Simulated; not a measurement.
The input:

```
crystal:
  lattice:
    - [0.0, 2.7253992957, 2.7253992957]
    - [2.7253992957, 0.0, 2.7253992957]
    - [2.7253992957, 2.7253992957, 0.0]
  atoms:
    - { symbol: Ga, position: [0.0, 0.0, 0.0] }
    - { symbol: P, position: [0.25, 0.25, 0.25] }
kpoints:
  mp_grid: { grid: [6, 6, 6] }
hamiltonian:
  xc: r2scan
scf:
  occupations: { method: fixed }
  n_extra_bands: 4
output:
  forces: true
  stress: true
  eigenvalues: true
```

Command:
```bash
dft run input.yaml --threads 4 --pin off --max-ram 3686MiB --backend cpu --events-out ev --progress --plain --runs-dir out
```

Predict the main features of the density of states.

There is a gap; over the k points computed it is 1.90 eV (indirect; the smallest direct gap is 2.36 eV). Within the window shown, the tallest peak of the filled states lies 2.5 eV under the valence-band top, at about 1.9 states per eV and cell.

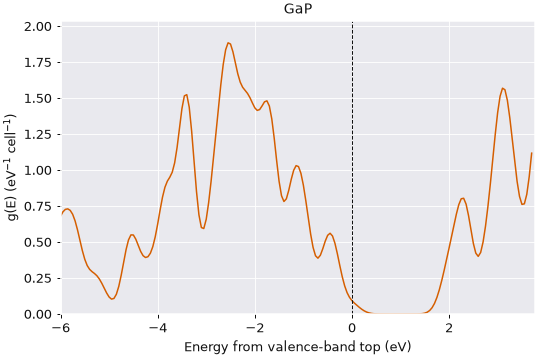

Density of states. Energies are counted from the top of the valence band. The curve is built from the levels of the k mesh with Gaussians 0.4 eV wide, which also blur the band edges.

Timing: the r2SCAN single point behind this (2 atoms in its input) took 1 s of wall time on 4 threads of Arm Neoverse V1. The host was shared with other jobs. The program was a development build.
